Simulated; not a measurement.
# Calculations on C6H10S

## 1. Relaxation

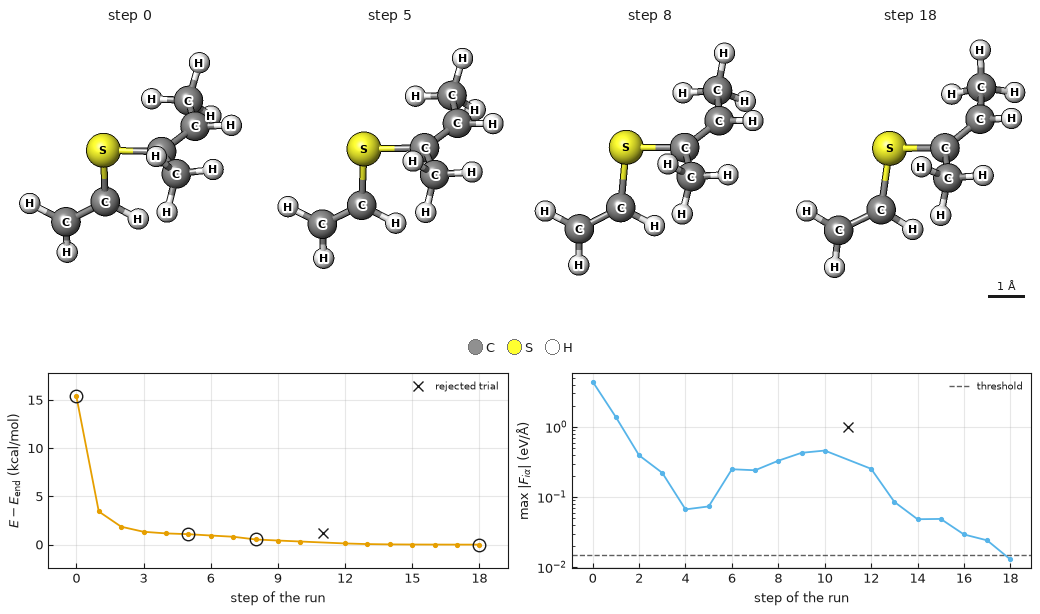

Frames of a relaxation of C6H10S, marked on the history of the run. The picture is a ball-and-stick view, seen from a free direction.

The run was meant to prepare an end point of a later path (torsion) calculation, from a guessed geometry; whether the relaxed structure still is that end point isn't judged here.

Method: RKS PBE0/6-31G*. Settings: no spin polarisation; force threshold 0.015 eV/Å; at most 40 steps.

Q: What happens along the run?

A: The energy falls by 15.4 kcal/mol in 17 accepted moves (18 points after the start). Largest force component: 4.4 eV/Å at the start, 0.013 eV/Å at the end. The line search rejected the trial step at point 11 of the run, counted from 0. The atom that moves furthest after the best rigid fit is an H atom (1.04 Å). Largest moves by element: H 1.04 Å, S 0.78 Å, C 0.67 Å. Among the contacts that change: C–S 1.705 → 1.784 Å, C–H 1.156 → 1.086 Å, C–C 1.403 → 1.341 Å, C–H 1.028 → 1.086 Å. Among the angles between lasting bonds that change: C–C–H 116.0° → 121.3°, C–S–C 96.3° → 101.4°, S–C–C 121.1° → 116.2°. Among other motions, groups turn about C–S by about 40°, C–S by about 30°. The run took 67 s on 2 threads of INTEL(R) XEON(R) PLATINUM 8581C CPU @ 2.30GHz (Emerald Rapids) (shared host), peak memory 0.41 GiB. From step 0 to 5: an H atom moves most (0.27 Å), energy −14.3 kcal/mol. From step 5 to 8: an H atom moves most (0.42 Å), energy −0.55 kcal/mol. From step 8 to 18: an H atom moves most (0.41 Å), energy −0.54 kcal/mol.

```
step  E − E(0), kcal/mol  largest force component, eV/Å      note
   0                0.00                         4.4284          
   1              -11.93                         1.3816          
   2              -13.51                         0.3936          
   3              -14.03                         0.2214          
   4              -14.20                         0.0667          
   5              -14.28                         0.0735          
   6              -14.42                         0.2493          
   7              -14.55                         0.2411          
   8              -14.83                         0.3298          
   9              -14.94                         0.4276          
  10              -15.04                         0.4605          
  11              -14.16                         0.9913  rejected
  12              -15.24                         0.2528          
  13              -15.31                         0.0853          
  14              -15.34                         0.0483          
  15              -15.35                         0.0488          
  16              -15.36                         0.0293          
  17              -15.36                         0.0241          
  18              -15.36                         0.0129
```

## 2. Relaxation

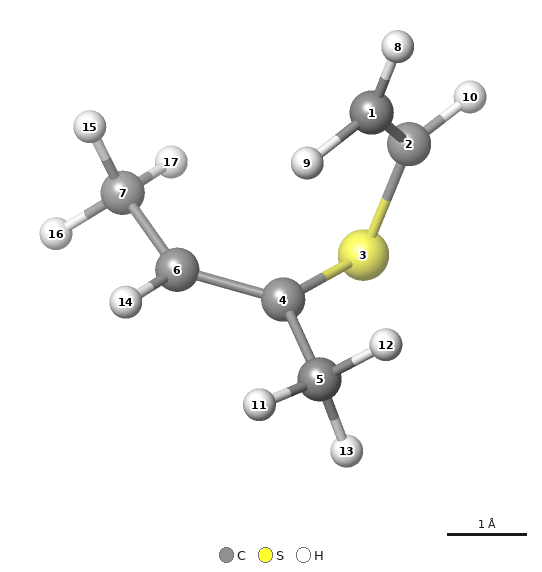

C$_{6}$H$_{10}$S, before the relaxation. Style: ball-and-stick. Shown at a tilt.

The run was meant to prepare an end point of a later path (torsion) calculation, from a guessed geometry; whether the relaxed structure still is that end point isn't judged here.

Theory: RKS PBE0/6-31G* in the program.

The input:
```yaml
crystal:
  periodic: [false, false, false]
  atoms:
    - { symbol: C, position_ang: [2.0876, -0.1257, 2.3869] }
    - { symbol: C, position_ang: [1.3297, -0.1296, 1.2392] }
    - { symbol: S, position_ang: [0.222, 1.1573, 0.7905] }
    - { symbol: C, position_ang: [0.37987, 2.05063, 2.23394] }
    - { symbol: C, position_ang: [-0.57558, 1.87701, 3.34611] }
    - { symbol: C, position_ang: [1.32781, 3.08204, 2.30251] }
    - { symbol: C, position_ang: [2.37079, 3.45968, 1.30722] }
    - { symbol: H, position_ang: [2.7488, -0.8739, 2.633] }
    - { symbol: H, position_ang: [1.9724, 0.7718, 3.1069] }
    - { symbol: H, position_ang: [1.4395, -0.9854, 0.6073] }
    - { symbol: H, position_ang: [-0.40942, 2.55534, 4.149] }
    - { symbol: H, position_ang: [-0.48681, 0.82738, 3.69876] }
    - { symbol: H, position_ang: [-1.62322, 2.07227, 2.96491] }
    - { symbol: H, position_ang: [1.37876, 3.68485, 3.19677] }
    - { symbol: H, position_ang: [3.39111, 3.35396, 1.73428] }
    - { symbol: H, position_ang: [2.22308, 4.534, 1.02802] }
    - { symbol: H, position_ang: [2.30906, 2.91077, 0.36367] }
basis:
  gaussian: { orbitals: "6-31G*" }
hamiltonian:
  xc: pbe0
relax:
  f_tol: 0.015
  max_steps: 40
output:
  orbitals: {}
```

Run as
```bash
dft run input.yaml --threads 2 --pin off --max-ram 3072MiB --backend cpu --events-out ev --progress --plain --runs-dir out
```

**What does the optimiser find from here?**

The energy falls by 0.727 eV in 13 accepted moves (15 points after the start). The largest force component goes from 4.8 to 0.0079 eV/Å. The line search rejected the trial steps at points 9, 11 of the run, counted from 0. H8 moves most after the best rigid fit: 0.71 Å. By element the largest moves are H 0.71 Å, C 0.39 Å, S 0.32 Å. Near-neighbour distances that change, for instance: S3–C4 1.705 → 1.786 Å, C1–H9 1.156 → 1.087 Å, C4–C6 1.403 → 1.340 Å, C1–H8 1.028 → 1.086 Å. Among the angles between lasting bonds that change: S3–C2–H10 120.0° → 111.2°, C2–S3–C4 96.3° → 102.5°, S3–C4–C5 121.1° → 115.4°. Among other motions, groups turn about S3–C4 by about 20°. Cost: 60 s on 2 threads of INTEL(R) XEON(R) PLATINUM 8581C CPU @ 2.30GHz (Emerald Rapids), on a shared host, peak memory 0.41 GiB.

Step by step:

```csv
step,"E − E(0), eV","largest force component, eV/Å",note
0,0.0000,4.7745,
1,-0.5941,1.2199,
2,-0.6857,0.5640,
3,-0.7061,0.2234,
4,-0.7131,0.1104,
5,-0.7175,0.0369,
6,-0.7206,0.0733,
7,-0.7229,0.1301,
8,-0.7246,0.1129,
9,-0.7246,0.1454,rejected
10,-0.7265,0.0314,
11,-0.7257,0.1049,rejected
12,-0.7272,0.0188,
13,-0.7274,0.0267,
14,-0.7274,0.0222,
15,-0.7275,0.0079,
```

Final geometry:

```xyz
17

C     1.9733   -0.4868    2.4858
C     1.2719   -0.3163    1.3647
S     0.5417    1.1687    0.7610
C     0.5493    2.2186    2.2059
C    -0.4367    1.8483    3.2760
C     1.3251    3.3099    2.2665
C     2.3272    3.7905    1.2721
H     2.3655   -1.4664    2.7419
H     2.1813    0.3328    3.1682
H     1.0919   -1.1475    0.6855
H    -0.3270    2.4984    4.1508
H    -0.2972    0.8100    3.5968
H    -1.4640    1.9360    2.9035
H     1.2034    3.9351    3.1538
H     3.3005    3.9472    1.7545
H     2.0251    4.7598    0.8539
H     2.4541    3.0841    0.4480
```

The end point in the same view:

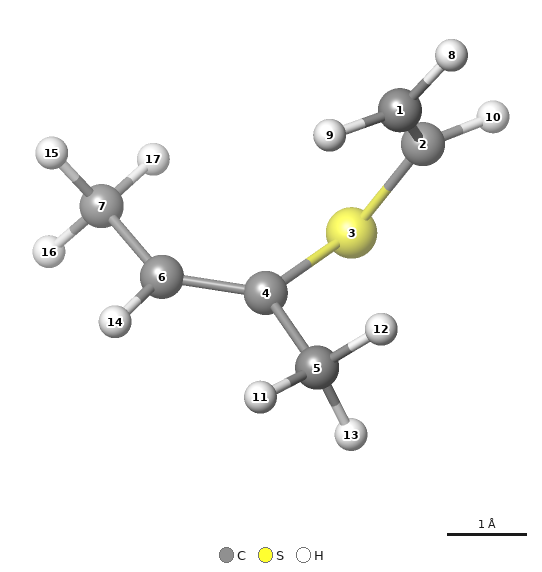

## 3. Path

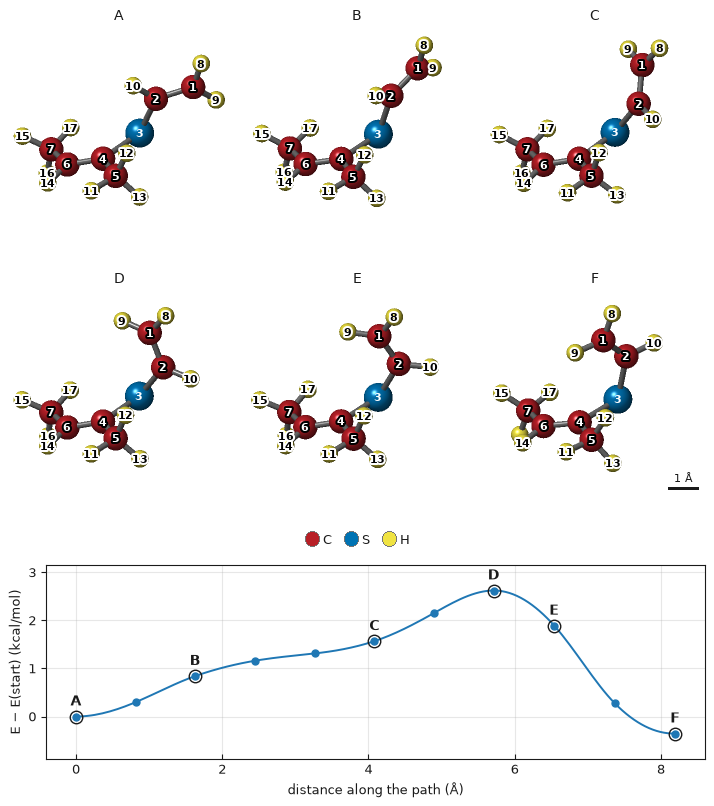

A nudged-elastic-band calculation for C$_{6}$H$_{10}$S. Images are numbered from 0 (start) to 10 (end). Frames A to F are images 0, 2, 5, 7, 8, 10. A ball-and-stick model, seen from a free direction.

These are results of RKS PBE0/6-31G*, not measurements. Run with 9 movable images; climbing image; force threshold 0.05 eV/Å; iteration limit 56; starting path through a guess of the saddle point.

Describe the mechanism and the energy profile.

Answer. The energy climbs by 2.62 kcal/mol to image 7 and then falls by 2.98 kcal/mol, so the end point sits at −0.35 kcal/mol. The motion is a rotation about the C2–S3 bond by about 200°. No bond forms or breaks between the ends. The band is converged. At the top, the vibrational analysis gives one imaginary mode (90i cm⁻¹), as a transition state must have.

The run took 10 min on 2 threads of INTEL(R) XEON(R) PLATINUM 8581C CPU @ 2.30GHz (Emerald Rapids), with other jobs on the host, peak memory 0.44 GiB.
